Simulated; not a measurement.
Single-point calculation of Se$_{2}$O

System: Se$_{2}$O (3 atoms in the cell).
Method: DFT PBE, scalar-relativistic, plane waves, PAW, spin-polarised.

The structure was made by swapping elements on the sites of another compound; it need not be a known phase. It belongs to a series of runs on one base structure; here: anti-cadmium chloride type (R-3m, No. 166). Figures and captions count atoms from 1; the log counts them from 0 in places.

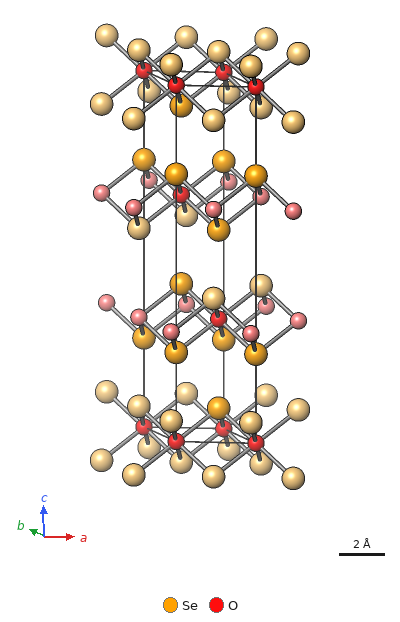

Fig. 1: The structure (ball-and-stick view of the cell 3 times as large as that of the calculation, set on its symmetry axes, seen slightly off an axis; neighbours outside the cell are drawn fainter). Near neighbours in the crystal (not all of them lie inside the picture): Se has 3 O at 2.49 Å; O has 6 Se at 2.49 Å.

### The input
```yaml
crystal:
  lattice:
    - [1.8082435369, 1.0439898928, 5.4613580533]
    - [-1.8082435369, 1.0439898928, 5.4613580533]
    - [0.0, -2.0879797855, 5.4613580533]
  atoms:
    - { symbol: Se, position: [0.75, 0.75, 0.75] }
    - { symbol: Se, position: [0.25, 0.25, 0.25] }
    - { symbol: O, position: [0.0, 0.0, 0.0], spin: 1.0 }
basis:
  ecutwfc: 420
kpoints:
  mp_grid: { grid: [6, 6, 6] }
hamiltonian:
  xc: pbe
scf:
  occupations: { method: gaussian, width: 0.1 }
  lower_state_search: "off"
output:
  forces: true
  stress: true
  eigenvalues: true
  populations: true
magnetization:
  spin_polarized: true
```

Hardware: 1 thread of Intel Xeon (Granite Rapids), 192 GiB of memory available, shared host.

Launch command:
```bash
dft run input.yaml --threads 1 --pin off --max-ram 2560MiB --backend cpu --events-out ev --progress --plain --runs-dir out
```

### Output
```
basis.fft_grid_basis auto: the FFT boxes are laid along the combinations [[1, 0, -1], [0, 1, -1], [0, 0, 1]] of the cell's own vectors, 3.616, 3.616 and 5.847 Å long. The dense box has 25×25×40 points. Along the cell's own vectors, as sized, it would have 40×40×40, 2.56 times as many. Of the 12 symmetry operations that the crystal satisfies within crystal.symmetry.tolerance (time reversal apart; of a slab, those that keep its plane) the dense box along the cell's own vectors carries 12, and the one as laid loses 8 of those. basis.fft_grid_basis: typed keeps the cell's own vectors: state it where this run's energies or levels are differenced outside the engine with another run's, or held beside a run that keeps those vectors.
Engine: dft, x86_64-unknown-linux-gnu
Pseudopotentials: kind: paw
Pseudopotential: Se, paw, valence charge 16, recommended cutoff 420 eV (normal), Se.paw
Pseudopotential: O, paw, valence charge 6, recommended cutoff 420 eV (normal), O.paw
Functional definition: PBE
  parameter kappa = 0.804
  parameter beta = 0.06672455060314922
  exchange = pbe_x(kappa = kappa, mu = beta*pi^2/3)
  correlation = pbe_c(beta = beta)
Crystal: 3 atoms, lattice volume = 61.859 Å³
Basis set: ecut = 420 eV, 1201 PW (Γ), FFT grids on a1−a3, a2−a3, a3, exchange–correlation on 50×50×80 points (8 copies of the dense FFT grid, shifted against one another)
Bands: 24, of which v1, the nominal top of the filled ones, is band 19 counted from 1 (18 counted from 0)
Symmetry: 12 space group operations
Space group: R-3m (ITA 166), of the structure as read, at distance tolerance 4.0e-5 Å
Magnetic group: BNS 166.97 (UNI 1327), of the structure as read, at distance tolerance 4.0e-5 Å
k-points: 32 of 216
Non-local potential: Se, projectors of the file, l = 0: 2, l = 1: 2, l = 2: 3, l = 3: 1
Non-local potential: O, projectors of the file, l = 0: 2, l = 1: 2, l = 2: 1
PAW form: soft (Blöchl's): semilocal exchange-correlation on the pseudo side does not see the compensation charge
PAW one-centre angular grid: Se, 590 points (default); XC on 64 Gauss nodes
PAW one-centre angular grid: O, 110 points (default); XC on 64 Gauss nodes
Initial density: superposition of atomic densities (chi_scale 0.1, normalization cell, long waves kept (reshape's long-wave potential 0.18 eV rms))
Starting moments: Σ|m| = 1 μB on 1 of 3 sites
Initial wavefunctions: pseudopotential atomic-orbital guess
Functional: x = pbe(κ = 0.804, μ = 0.2195149727645171), c = pbe(β = 0.06672455060314922)
SCF iter   1: F=—  HF=-11500.284058 eV  |F-HF|=—  |Δ(HF+E_count)|=         —  Δρ=3.69e-2 (↑3.69e-2 ↓1.52e-2)  dr2=2.09e0  dr2_m=1.08e-1  M=0.465 μB ∫|m|=0.721 μB  β_m=0.30  ethr=3.10e-3  ⟨swp⟩=5.6  Hψ=6091  notcnv=0
preconditioner: auto → Kerker (q_TF=auto, 2.515 Å⁻¹)  [metal: Δε(μ)=0.018 eV  Ē_g=10.399 eV  σ=0.100 eV  W_gap=0.10  n_scr=16 (ndim 8)  ℏωp=20.0 eV  f_vac=0.017  D(μ)=3.04/eV (n_scr^D=28)]
spin=Collinear: Kerker preconditioning applied to the charge; magnetization (m = ρ↑ − ρ↓) channel mixes plain (no charge-response kernel on spin).
SCF iter   2: F=—  HF=-11500.144526 eV  |F-HF|=—  |Δ(HF+E_count)|=   1.40e-1  Δρ=2.21e-2 (↑1.07e-2 ↓2.21e-2)  dr2=3.48e-1  dr2_m=9.13e-2  M=0.514 μB ∫|m|=0.633 μB  β_m=0.30  ethr=3.10e-3  ⟨swp⟩=2.0  Hψ=2362  notcnv=0  defer=22
SCF iter   3: F=—  HF=-11500.133484 eV  |F-HF|=—  |Δ(HF+E_count)|=   1.10e-2  Δρ=1.26e-2 (↑1.22e-2 ↓1.26e-2)  dr2=1.61e-1  dr2_m=6.19e-2  M=0.464 μB ∫|m|=0.589 μB  β_m=0.30  ethr=9.16e-4  ⟨swp⟩=2.0  Hψ=1758  notcnv=0  defer=25
SCF iter   4: F=—  HF=-11500.109912 eV  |F-HF|=—  |Δ(HF+E_count)|=   2.36e-2  Δρ=1.31e-2 (↑1.31e-2 ↓6.54e-3)  dr2=5.63e-2  dr2_m=5.13e-2  M=0.410 μB ∫|m|=0.533 μB  β_m=0.30  ethr=4.24e-4  ⟨swp⟩=2.2  Hψ=2289  notcnv=0  defer=25
SCF iter   5: F=—  HF=-11500.118874 eV  |F-HF|=—  |Δ(HF+E_count)|=   8.96e-3  Δρ=9.43e-3 (↑7.65e-3 ↓9.43e-3)  dr2=9.37e-3  dr2_m=3.99e-2  M=0.393 μB ∫|m|=0.500 μB  β_m=0.30  ethr=1.48e-4  ⟨swp⟩=1.5  Hψ=1727  notcnv=0  defer=25
SCF iter   6: F=—  HF=-11500.127391 eV  |F-HF|=—  |Δ(HF+E_count)|=   8.52e-3  Δρ=7.67e-3 (↑7.67e-3 ↓7.33e-3)  dr2=6.65e-4  dr2_m=3.17e-2  M=0.363 μB ∫|m|=0.461 μB  β_m=0.30  ethr=2.46e-5  ⟨swp⟩=1.9  Hψ=1937  notcnv=0  defer=25
SCF iter   7: F=—  HF=-11500.134629 eV  |F-HF|=—  |Δ(HF+E_count)|=   7.24e-3  Δρ=6.70e-3 (↑6.70e-3 ↓6.60e-3)  dr2=3.15e-4  dr2_m=2.50e-2  M=0.340 μB ∫|m|=0.429 μB  β_m=0.30  ethr=1.75e-6  ⟨swp⟩=2.0  Hψ=2107  notcnv=0  defer=24
SCF iter   8: F=—  HF=-11500.140343 eV  |F-HF|=—  |Δ(HF+E_count)|=   5.71e-3  Δρ=5.97e-3 (↑5.97e-3 ↓5.88e-3)  dr2=2.26e-5  dr2_m=1.99e-2  M=0.319 μB ∫|m|=0.399 μB  β_m=0.30  ethr=8.29e-7  ⟨swp⟩=2.1  Hψ=2801  notcnv=0  defer=22
SCF iter   9: F=—  HF=-11500.144525 eV  |F-HF|=—  |Δ(HF+E_count)|=   4.18e-3  Δρ=5.31e-3 (↑5.29e-3 ↓5.31e-3)  dr2=1.32e-5  dr2_m=1.59e-2  M=0.300 μB ∫|m|=0.372 μB  β_m=0.30  ethr=5.94e-8  ⟨swp⟩=2.1  Hψ=2152  notcnv=0  defer=21
Mixer restart at iter 9: flushing history
spin-set hold released at iteration 9 (site moments contracting): the magnetisation degrees of freedom join the quasi-Newton model from the next iteration; the mixer history was flushed
SCF iter  10: F=—  HF=-11500.147823 eV  |F-HF|=—  |Δ(HF+E_count)|=   3.30e-3  Δρ=4.79e-3 (↑4.79e-3 ↓4.73e-3)  dr2=1.15e-5  dr2_m=1.29e-2  M=0.282 μB ∫|m|=0.347 μB  β_m=0.24  ethr=3.48e-8  ⟨swp⟩=2.2  Hψ=2166  notcnv=0  defer=18
SCF iter  11: F=—  HF=-11500.156197 eV  |F-HF|=—  |Δ(HF+E_count)|=   8.37e-3  Δρ=3.30e-3 (↑2.89e-3 ↓3.30e-3)  dr2=1.62e-4  dr2_m=5.42e-3  M=0.219 μB ∫|m|=0.259 μB  β_m=0.53  ethr=3.03e-8  ⟨swp⟩=3.0  Hψ=3339  notcnv=0  defer=18
SCF iter  12: F=—  HF=-11500.162737 eV  |F-HF|=—  |Δ(HF+E_count)|=   6.54e-3  Δρ=8.86e-4 (↑8.86e-4 ↓4.60e-4)  dr2=5.57e-4  dr2_m=1.83e-4  M=0.091 μB ∫|m|=0.096 μB  β_m=0.60  ethr=3.03e-8  ⟨swp⟩=3.1  Hψ=3566  notcnv=0  defer=14
SCF iter  13: F=—  HF=-11500.162966 eV  |F-HF|=—  |Δ(HF+E_count)|=   2.29e-4  Δρ=3.84e-4 (↑3.20e-4 ↓3.84e-4)  dr2=9.39e-6  dr2_m=6.88e-5  M=0.072 μB ∫|m|=0.075 μB  β_m=0.80  ethr=3.03e-8  ⟨swp⟩=3.5  Hψ=3470  notcnv=0  defer=12
SCF iter  14: F=—  HF=-11500.163188 eV  |F-HF|=—  |Δ(HF+E_count)|=   2.21e-4  Δρ=2.69e-4 (↑1.67e-4 ↓2.69e-4)  dr2=2.81e-5  dr2_m=2.34e-5  M=0.036 μB ∫|m|=0.038 μB  β_m=0.90  ethr=2.47e-8  ⟨swp⟩=3.2  Hψ=3160  notcnv=0  defer=12
SCF iter  15: F=—  HF=-11500.163241 eV  |F-HF|=—  |Δ(HF+E_count)|=   5.36e-5  Δρ=1.20e-4 (↑1.20e-4 ↓1.19e-4)  dr2=3.23e-7  dr2_m=8.05e-6  M=0.027 μB ∫|m|=0.028 μB  β_m=0.95  ethr=2.47e-8  ⟨swp⟩=2.1  Hψ=2206  notcnv=0  defer=12
SCF iter  16: F=—  HF=-11500.163278 eV  |F-HF|=—  |Δ(HF+E_count)|=   3.62e-5  Δρ=4.29e-5 (↑4.29e-5 ↓2.76e-5)  dr2=2.59e-6  dr2_m=2.80e-7  M=0.003 μB ∫|m|=0.003 μB  β_m=0.97  ethr=8.49e-10  ⟨swp⟩=3.0  Hψ=3318  notcnv=0  defer=12
iter 17 did not close the SCF: its close was put off for a magnetic moment that had not settled (scf_convergence_deferred on its scf_iter line)
SCF iter  17: F=-11500.163278 eV  HF=-11500.163278 eV  |F-HF|=6.82e-8  |Δ(HF+E_count)|=   6.14e-7  Δρ=8.75e-6 (↑8.75e-6 ↓5.62e-6)  dr2=9.92e-8  dr2_m=1.85e-8  M=-0.000 μB ∫|m|=0.000 μB  β_m=0.98  ethr=2.63e-10  ⟨swp⟩=2.9  Hψ=6049  notcnv=0
iter 18 did not close the SCF: its close was put off for a magnetic moment that had not settled (scf_convergence_deferred on its scf_iter line)
SCF iter  18: F=-11500.163278 eV  HF=-11500.163278 eV  |F-HF|=2.73e-8  |Δ(HF+E_count)|=   2.89e-8  Δρ=2.57e-6 (↑2.57e-6 ↓2.11e-6)  dr2=1.97e-8  dr2_m=1.35e-9  M=0.000 μB ∫|m|=0.000 μB  β_m=0.87  ethr=2.61e-10  ⟨swp⟩=2.0  Hψ=5364  notcnv=0
iter 19 did not close the SCF: its close was put off for a magnetic moment that had not settled (scf_convergence_deferred on its scf_iter line)
SCF iter  19: F=-11500.163278 eV  HF=-11500.163278 eV  |F-HF|=7.02e-10  |Δ(HF+E_count)|=   9.38e-9  Δρ=1.14e-6 (↑1.09e-6 ↓1.14e-6)  dr2=3.14e-9  dr2_m=4.12e-10  M=0.000 μB ∫|m|=0.000 μB  β_m=0.94  ethr=5.19e-11  ⟨swp⟩=1.5  Hψ=4668  notcnv=0
iter 20 did not close the SCF: its close was put off for a magnetic moment that had not settled (scf_convergence_deferred on its scf_iter line)
SCF iter  20: F=-11500.163278 eV  HF=-11500.163278 eV  |F-HF|=2.06e-10  |Δ(HF+E_count)|=   2.25e-9  Δρ=4.56e-7 (↑3.17e-7 ↓4.56e-7)  dr2=4.68e-10  dr2_m=3.89e-11  M=0.000 μB ∫|m|=0.000 μB  β_m=0.97  ethr=8.28e-12  ⟨swp⟩=1.5  Hψ=4096  notcnv=0
SCF iter  21: F=-11500.163278 eV  HF=-11500.163278 eV  |F-HF|=7.28e-12  |Δ(HF+E_count)|=  1.51e-10  Δρ=1.18e-7 (↑1.00e-7 ↓1.18e-7)  dr2=2.78e-11  dr2_m=2.83e-12  M=0.000 μB ∫|m|=0.000 μB  ethr=1.23e-12  ⟨swp⟩=1.0  Hψ=3834  notcnv=0
WARN: the starting moments were not kept: the SCF closed with an absolute magnetisation of 4.7e-6 μB, where they sum to 1 μB in size (1 site). That is at most 0.1 of that sum. Measured as dr2_m measures the in/out step, that magnetisation stands 2.6e-12 eV from none, at or under the dr2_threshold of 1.0e-7 eV: it is no larger than a step whose dr2_m would equal this threshold. The system may hold no moment; this SCF shows only that its start led to no more than that. To try another start: raise the starting moments (crystal.atoms[].spin, magnetization.per_species, magnetization.initial_magnetization, or on a non-collinear deck that types none of these the spinor_matrix: blocks that start its atoms; where the total moment is fixed, keep their sum and leave initial_magnetization as it is; typed ones take the place of any that the run laid by itself, positive ones on a crystal's lanthanoids without a Hubbard term where scf.initial_density.shell_occupations: [] is typed) or, if the notice of its spin-set hold's release reads "site moments contracting" or "site moments show no strong build", lengthen the hold (scf.mixing.spin_hold: { on: { confirm: 4 } }). Each may lead to a state that holds a moment. A second SCF, from the converged charge density, with the starting moments and any scf.initial_density.shell_occupations laid on it anew, would have followed, and was not run: the deck does not ask for one (magnetization.retry_lost_moments is false, the default). To let it run, set magnetization.retry_lost_moments: true and run the deck again, where that key's refused combinations let it; where memory then withholds it, that run's warning says so.
SCF 1 converged in 21 iterations: F = -11500.163278 eV  dr2 = 2.78e-11
  greatest PAW one-centre occupation: 1.000 electrons in one spin orbital (limit 2), on the Se atom at site 1 (counted from 0), in its partial waves of l = 2
```

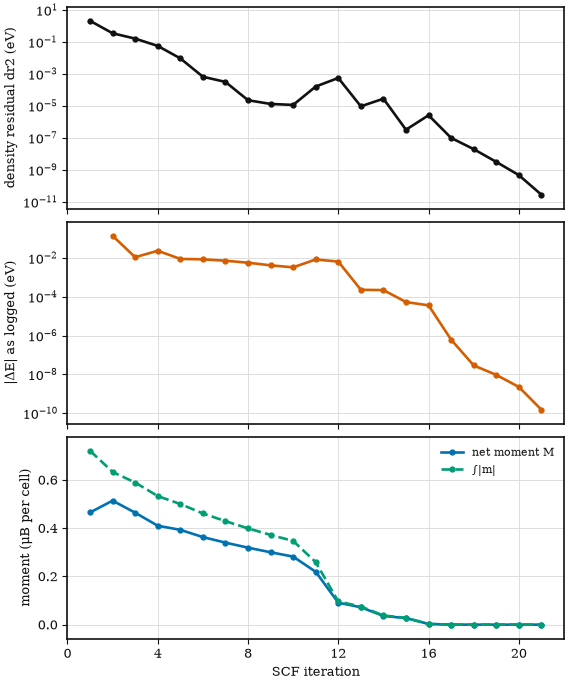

Fig. 2: Convergence of the self-consistent field: density residual dr2, size of the energy change and magnetic moment against the SCF iteration. The residual falls unevenly and jumps up by a factor of two or more 4 times on the way down. The net moment goes from 0.5 to 0.0 μB per cell, and ∫|m| falls to zero.

```
SCF converged after 21 iterations
Magnetization: 0.0000 μB (19.0000 up, 19.0000 down)
Absolute magnetization: 0.0000 μB (∫|ρ↑−ρ↓|, with the PAW one-centre terms)
Spin contamination: 0.0000 ħ² per cell (⟨S²⟩ above its minimum at these occupations)
Per-site moments (μB) at R_I (Å): [(6.919842007786025e-7, 1.0290871866462767), (6.919842007970367e-7, 1.0290871866462763), (6.406143980353275e-7, 1.0290871866462763)]
Free energy (F): -11500.163278 eV
Harris-Foulkes:  -11500.163278 eV  (|F-HF|=7.28e-12)
Internal energy: -11500.143959 eV  (E = F + TS)
E sigma→0 (E₀):  -11500.153619 eV
Entropy (-TS):   -0.019319 eV (-6.440 meV/atom)
Fermi energy:    6.767910 eV
--- Per-component energies (eV) ---
  E_band       = -829.848997
  E_kinetic    = 396.015723
  E_local      = -5067.224575  (includes V_loc(G=0)·N_el)
  E_nonlocal   = -1139.581847
  E_hartree    = 2431.628241
  E_xc         = -275.380662
  E_vxc        = -281.372624  (∫ρ·V_xc dr)
  E_paw        = -3981.170695  (= ΣΔE_a)
  E_vpaw       = 399.056909  (= ΣTr[D̂ρ^β])
  E_aug_tail   = 0.001008  (compensation charges beyond the density's cutoff)
  E_ewald      = -3864.431151
  E_smearing   = -0.019319  (= −TS)
  E_closure    = 0.000000  (closes the sum)
  Σ components = -11500.163278   (vs F -11500.163278, Δ=0.00e0)
--- Forces (eV/Å), atoms counted from 1 ---
  atom   1  Se     0.00000000     0.00000000     0.89624075
  atom   2  Se     0.00000000    -0.00000000    -0.89624075
  atom   3  O     -0.00000000     0.00000000     0.00000000
  max |Σ_I F_I| component: 3.61e-19 eV/Å
--- Stress (GPa, compression-positive) ---
       -8.008693       0.000000      -0.000000
        0.000000      -8.008693      -0.000000
       -0.000000      -0.000000      -9.160323
  P = ⅓ Tr σ = -8.3926 GPa (-83.926 kbar)
--- Band table (eV; the first three rows and the last of 64) ---
  k-point 0 ↑: bands = ["-41.5998", "-41.5995", "-41.5969", "-41.5969", "-41.5948", "-41.5948", "-41.5918", "-41.5918", "-41.5913", "-41.5913", "-11.8221", "-5.9038", "-5.6000", "3.2673", "3.2673", "3.2969", "4.0688", "6.5293", "6.5293", "8.1467", "8.1467", "8.3802", "14.4595", "14.7138"]
  k-point 1 ↑: bands = ["-41.5996", "-41.5994", "-41.5969", "-41.5968", "-41.5950", "-41.5949", "-41.5918", "-41.5916", "-41.5914", "-41.5911", "-11.6952", "-5.9180", "-5.4701", "2.2255", "3.0288", "3.4385", "4.5028", "6.4853", "6.4938", "7.1722", "8.0818", "8.0942", "15.2288", "15.4264"]
  k-point 2 ↑: bands = ["-41.5993", "-41.5992", "-41.5966", "-41.5964", "-41.5956", "-41.5953", "-41.5917", "-41.5915", "-41.5910", "-41.5908", "-11.4200", "-5.8509", "-5.3556", "1.6985", "2.5971", "2.6292", "5.0764", "5.2701", "6.2316", "6.7754", "7.6948", "8.1418", "14.9983", "15.2771"]
  k-point 31 ↓: bands = ["-41.5997", "-41.5997", "-41.5959", "-41.5959", "-41.5958", "-41.5958", "-41.5916", "-41.5916", "-41.5916", "-41.5916", "-11.7908", "-6.4700", "-5.0848", "3.2308", "3.2308", "3.3990", "5.8272", "5.8320", "6.8822", "6.8822", "7.7491", "7.7491", "14.7600", "15.2127"]
--- Löwdin populations: 3 sites ---
  site symbol       q [e]    m [muB]
     0     Se     15.7335     0.0000
     1     Se     15.7335     0.0000
     2      O      6.4617     0.0000
  spilling = 0.001879 (of n_electrons = 38.000000)
```

### File populations.tsv
```
# site	symbol	l	j	q_up	q_dn
# orbitals = lowdin
# n_electrons = 38.000000
# spilling = 0.001879
0	Se	0_4S	-	0.994163	0.994163
0	Se	1_4P	-	1.872600	1.872599
0	Se	2_3D	-	4.999975	4.999975
1	Se	0_4S	-	0.994163	0.994163
1	Se	1_4P	-	1.872600	1.872599
1	Se	2_3D	-	4.999975	4.999975
2	O	0_2S	-	0.995004	0.995004
2	O	1_2P	-	2.235822	2.235822
```

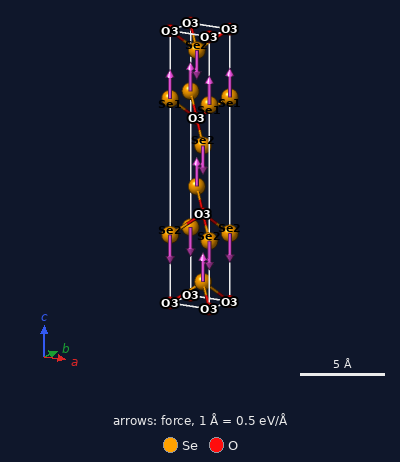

Fig. 3: Forces on the atoms as pink arrows (ball-and-stick view of the cell 3 times as large as that of the calculation, set on its symmetry axes, seen slightly off an axis; atoms are numbered from 1 in the order of the input). The largest act on Se1, Se2 (0.90 eV/Å). The geometry is not a stationary point of this energy.

### Results in brief

| quantity | value |
| --- | --- |
| outcome | converged |
| space group (tolerance 0.01 Å) | R-3m (166) |
| electrons treated | 38 |
| free energy | −11500.1633 eV |
| Fermi energy | 6.768 eV |
| gap on the k-point mesh | none (metallic) |
| net moment of the cell | 0.00 μB |
| integrated absolute moment | 0.00 μB |
| pressure | −8.39 GPa |
| largest force (length of the vector) | 0.896 eV/Å |
| wall time | 5.5 s |
| peak memory | 0.41 GiB |

### Remarks

The program warns: some starting moments were not kept. The cell is under a tension of 8.4 GPa at this level, so it is not at its equilibrium volume.
